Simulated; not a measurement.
**C$_{2}$H$_{6}$AsCu (Cu(AsH3)(vinyl)): density, localisation and related maps**

```yaml
atoms:
  - { symbol: Cu, position_ang: [-0.0878, -0.3152, 0.1521] }
  - { symbol: As, position_ang: [-0.0975, -0.3374, 2.4728] }
  - { symbol: H, position_ang: [1.1876, -0.1285, 3.2421] }
  - { symbol: H, position_ang: [-0.5588, -1.5643, 3.2266] }
  - { symbol: H, position_ang: [-0.9292, 0.6660, 3.2397] }
  - { symbol: C, position_ang: [-0.0786, -0.3023, -1.7528] }
  - { symbol: C, position_ang: [0.2111, 0.7559, -2.5274] }
  - { symbol: H, position_ang: [-0.3251, -1.2220, -2.3104] }
  - { symbol: H, position_ang: [0.4768, 1.7384, -2.1152] }
  - { symbol: H, position_ang: [0.2015, 0.7095, -3.6274] }
```

Geometry: PBE0-D4/def2-SVP.

Method: RKS PBE0-D4/def2-TZVP.

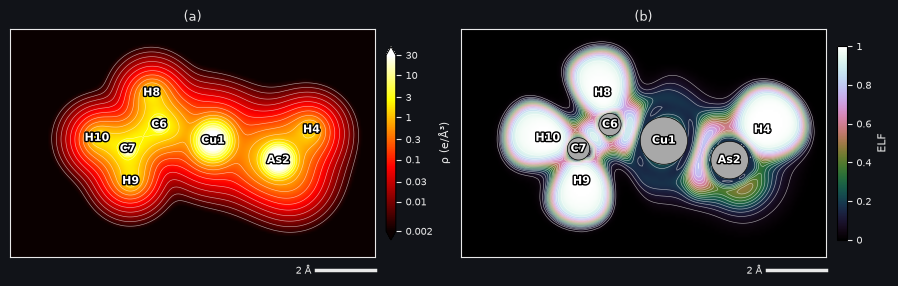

Figure 1. (a) electron density; (b) electron localisation function on the plane of atoms Cu1, C6 and H8. Grey discs cover the atomic cores in the ELF map.

> Describe what can be read from this map.

- Atoms in the plane: Cu, As, H and C.
- C–C (1.34 Å): the density is about 2.3 e/Å³ at the midpoint; the ELF peaks at about 0.95 between the atoms (a multiple bond).
- C–Cu (1.90 Å): ρ is about 0.81 e/Å³ halfway; the ELF peaks at about 0.90 in the valence shell of C, 0.5 Å from its nucleus, and is about 0.35 at the midpoint.
- Cu–As (2.32 Å): ρ at the midpoint is about 0.54 e/Å³; the ELF peaks at about 0.75 between the atoms.
- C–H (1.10 Å): ρ at the midpoint is about 2 e/Å³; the ELF climbs to about 1 towards the hydrogen, as it does in any bond to H (a covalent bond by its length).
- As–H (1.51 Å): the density is about 1.2 e/Å³ at the midpoint; the ELF climbs to about 1 towards the hydrogen.

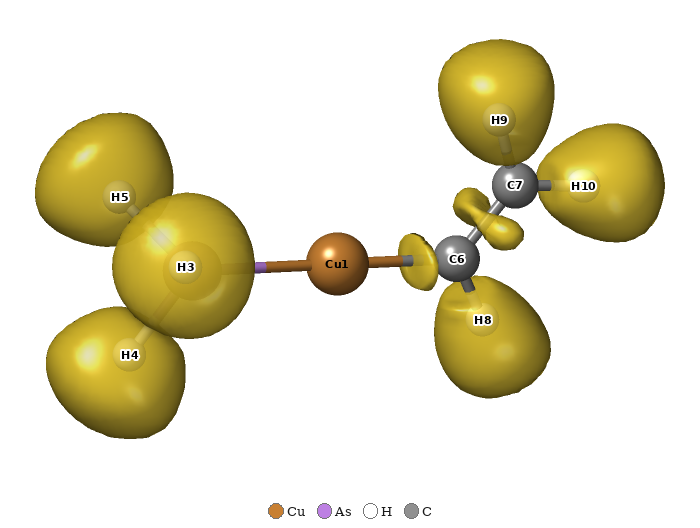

Figure 2. Isosurface of the ELF at 0.85 (yellow), seen at a tilt. Only the valence region is drawn (cores and ρ < 0.01 e/Å³ removed).

> What do the ELF domains correspond to?

The surface consists of one region between bonded C–C atoms (shared pairs), six regions around hydrogen nuclei and one lobe of the valence shell of C pointing towards Cu (polar bonds).

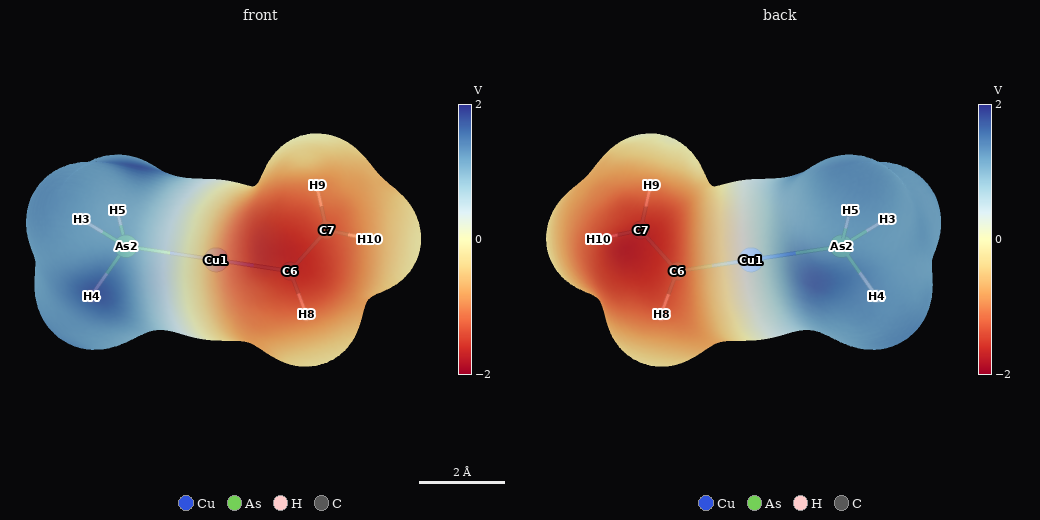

Figure 3. The electrostatic potential painted on the density surface at 0.002 e/bohr³, seen from the front and from behind; the colour scale runs from red (negative) to blue (positive).

> Describe the electrostatic potential map.

The most negative region (about −1.8 V) lies over the π face of C6 and C7, the most positive (about +1.7 V) over As2.

Time and hardware: the PBE0-D4/def2-TZVP single point behind this (10 atoms in its input) took 3.4 s of wall time on 4 threads of Arm Neoverse V2. The command was `dft run in.yaml --threads 4 --pin off --events-out ev --progress --plain --max-ram 3916MiB`. The host was shared with other jobs. The program was a development build.
